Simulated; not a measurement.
Input file:

```
crystal:
  periodic: [false, false, false]
  atoms:
    - { symbol: "N", position_ang: [-0.0836, 0.6562, 1.6007] }
    - { symbol: C, position_ang: [0.882, 0.261, 0.631] }
    - { symbol: "N", position_ang: [0.7403, -1.1125, 0.2799] }
    - { symbol: Sn, position_ang: [0.3016, 0.1167, -1.3742] }
    - { symbol: O, position_ang: [-1.7392, 0.0179, -1.595] }
    - { symbol: H, position_ang: [-0.0152, 1.7483, 1.7074] }
    - { symbol: H, position_ang: [-1.0594, 0.5618, 1.1894] }
    - { symbol: H, position_ang: [1.9693, 0.5854, 0.844] }
    - { symbol: H, position_ang: [-0.1151, -1.5024, 0.7018] }
    - { symbol: H, position_ang: [1.42977, -1.7832, -0.11556] }
    - { symbol: H, position_ang: [-1.9926, -0.8928, -1.275] }
basis:
  gaussian: { orbitals: def2-SVP }
hamiltonian:
  xc: lda
relax:
  f_tol: 0.02
  max_steps: 50
output:
  orbitals: {}
```

Launched as:

```sh
dft run input.yaml --threads 2 --pin off --max-ram 3072MiB --backend cpu --events-out ev --progress --plain --runs-dir out
```

The fields are those of the run's last geometry, not of the input's.

Core potentials replace the inner electrons of Sn.

The calculation used RKS LDA/def2-SVP.

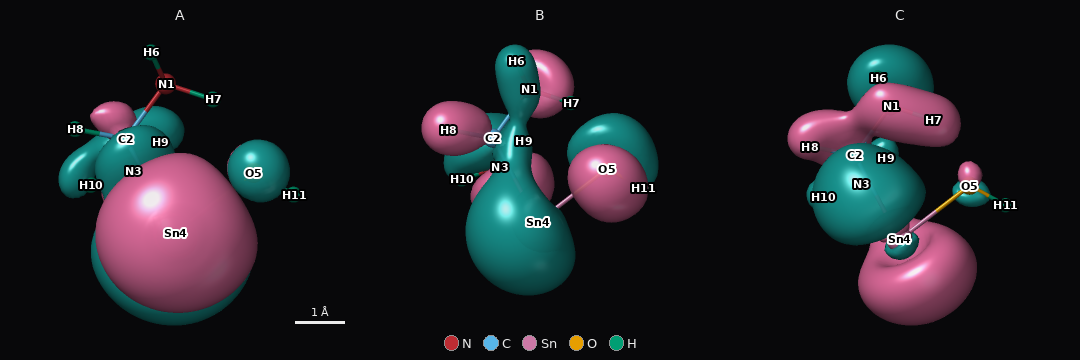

CH$_{6}$N$_{2}$OSn. Three frontier orbitals at ±0.08 Å⁻³ᐟ² (teal and pink are the two phases), in no order.

> Order the three orbitals by energy and name them.

B is the HOMO−1 (−5.74 eV). Its weight (Hirshfeld) is mainly on O5 (about 40 %), N3 (about 20 %), Sn4 (about 20 %) and N1 (about 5 %). C is the HOMO (−3.89 eV). Its weight (Hirshfeld) is mainly on Sn4 (about 35 %), N1 (about 25 %) and C2 (about 20 %). A is the LUMO (−1.30 eV). Its weight (Hirshfeld) is mainly on Sn4 (about 70 %) and N3 (about 10 %).

> What is the HOMO–LUMO gap?

2.59 eV between the orbital energies.

The LDA/def2-SVP relaxation behind this (11 atoms in its input) took 16 s of wall time on 2 threads of Intel Xeon 6975P-C (Granite Rapids), with a peak memory of 0.19 GiB. The host was shared with other jobs. The program was a development build.
